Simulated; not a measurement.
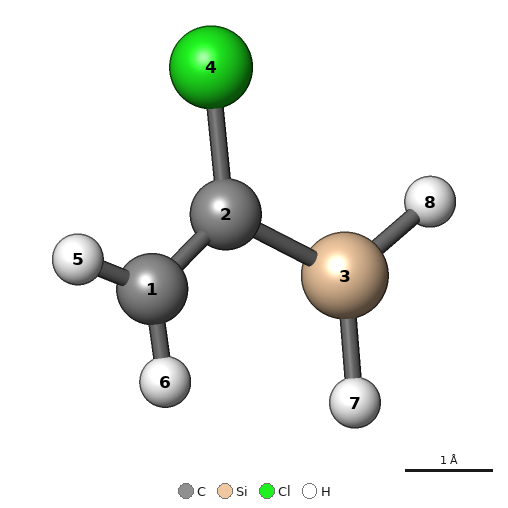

The species has charge +1 and is a spin singlet. Computed geometry: PBE0-D4/def2-TZVP optimisation. No frequency run is at hand to confirm it as a minimum.

Which atoms are bonded, and how long are the bonds?

| bond | length (Å) |
| --- | --- |
| C1–C2 | 1.349 |
| C1–H5 | 1.087 |
| C1–H6 | 1.086 |
| C2–Si3 | 1.796 |
| C2–Cl4 | 1.707 |
| Si3–H7 | 1.473 |
| Si3–H8 | 1.472 |

The PBE0-D4/def2-TZVP run behind this (8 atoms in its input) took 43 s on 2 threads of Intel Xeon Platinum 8259CL. The host was shared, and the program was a development build.
